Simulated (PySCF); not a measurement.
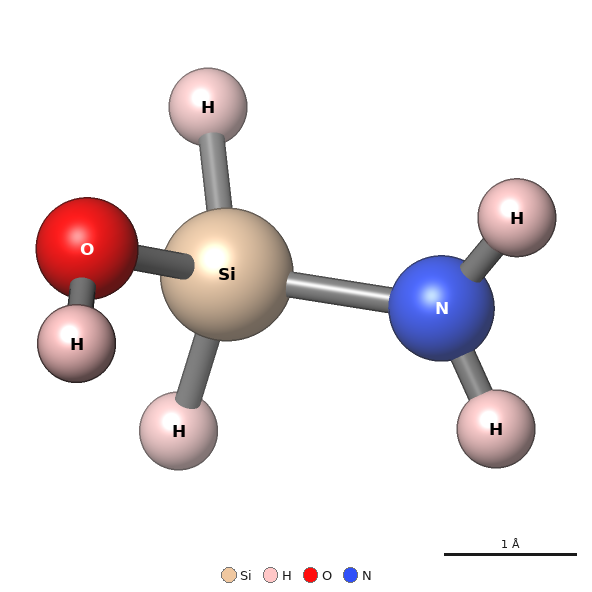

Distant atoms are faded towards the background colour. The computed structure is the end point of a PBE0-D4/def2-TZVP optimisation. No frequency run is at hand to confirm it as a minimum. Masses are those of the most abundant isotopes; constants are for the rigid equilibrium geometry.

Q: Classify the rotor and give the rotational constants (GHz).

A: An asymmetric top (C1): A = 23.1, B = 6.73, C = 5.79 GHz. Ray's parameter κ is −0.89, close to the prolate limit.

The PBE0-D4/def2-TZVP relaxation behind this (8 atoms in its input) needed 2 min on 4 threads of Arm Neoverse V2. The host was shared, so the time is rough.
